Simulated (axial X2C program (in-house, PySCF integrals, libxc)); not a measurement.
**Run report: SgS⁺, relativistic diatomic calculation**

System: SgS⁺, single determinant with Ω = 3/2.
Method: PBE0, two-component X2C with atomic mean-field Coulomb and Gaunt terms, Sg dyall-cv3z, S dyall-av3z (cores contracted) (axial X2C program (in-house, PySCF integrals, libxc)).

## Input
```
{"zs": [106, 16], "q": 1, "bas": ["dyall-cv3z", "dyall-av3z"], "levels": ["PBE0", "HF", "TPSS"], "cc": true, "r0": 2.22, "thr": -1.0, "nmax": 90, "npts": 10, "nst": 2, "ntry": 6}
```

The line is the task of a batch: nuclear charges, charge, bases, the levels to run, a first guess of the distance and further settings. This report covers PBE0 with spin-orbit coupling. The log is that of the reference distance 2.093 Å, started from orbitals converged before.

Hardware: 1 thread of Arm Neoverse V1, 24 GiB of memory available, shared host.

The run was one of a batch that the task file lists, launched with:
```bash
python <driver script> task.json out
```

## Log
```
two-component X2C + atomic mean field  PBE0
basis functions 284  fitting functions 1258  grid points 5078
iter        total energy     max residual
   1     -41065.734857527     1.21e-05
   2     -41065.734857541     9.19e-06
   3     -41065.734857545     6.68e-06
   4     -41065.734857551     3.85e-06
   5     -41065.734857552     4.06e-06
converged
one-electron -56174.76052412  Coulomb 15399.72749542  exact exchange -163.81268556  xc functional -504.66070936  nuclear repulsion 428.80293823  atomic mean-field constant -51.03137216
```

## The points of the curve

| R (Å) | E (hartree) | dipole (D; origin at the first atom, positive when the second is positive) | highest filled (eV) | lowest empty (eV) |
| --- | --- | --- | --- | --- |
| 1.967 | −41065.722570 | 0.26 | −12.95 | −9.75 |
| 2.030 | −41065.732424 | 0.17 | −12.97 | −9.82 |
| 2.093 | −41065.734858 | 0.10 | −12.99 | −9.89 |
| 2.166 | −41065.730748 | 0.04 | −13.00 | −9.98 |
| 2.240 | −41065.721398 | 0.01 | −12.99 | −10.05 |

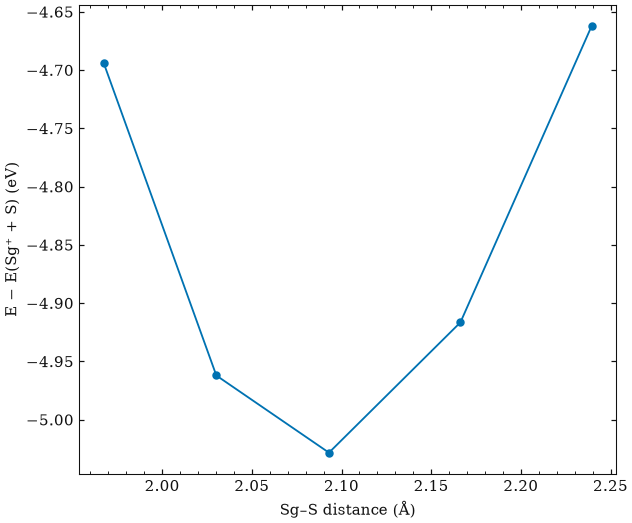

Fig. 1: Energy at 5 bond lengths, for one set of occupations held fixed; the line joins the points. A polynomial of degree 3 through 5 points gives rₑ = 2.086 Å, ωₑ = 612.2 cm⁻¹ and Bₑ = 0.1356 cm⁻¹. The minimum lies 5.03 eV below Sg⁺ + S, each computed as one determinant at the same level.

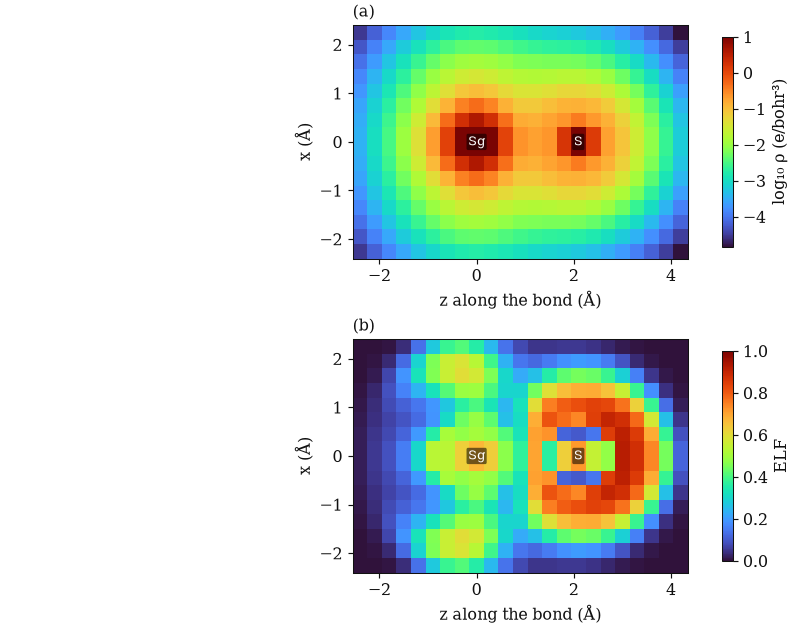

Fig. 2: (a) electron density on a logarithmic scale; (b) electron localisation function, in a plane that holds the axis, at 2.09 Å, on points 0.3 Å apart (one half computed, the other mirrored); the structure near the nuclei is finer than these points.

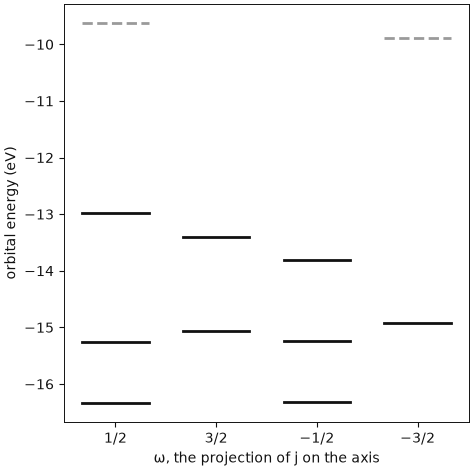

Fig. 3: Orbital energies near the frontier at 2.09 Å, filled (solid) and empty (dashed). The highest filled spinor (1/2; 43 % Sg s, 35 % Sg d) lies at −12.99 eV, the lowest empty one (−3/2; 88 % Sg d, 6 % S p) at −9.89 eV.

## Key numbers

| quantity | value |
| --- | --- |
| outcome | converged |
| bond length rₑ | 2.086 Å |
| ωₑ | 612.2 cm⁻¹ |
| energy at the minimum | −41065.73488 hartree |
| depth below the fragments | 5.03 eV |
| wall time | 12 s |

## Notes

To bear in mind: 5 of the 10 points asked for were kept.
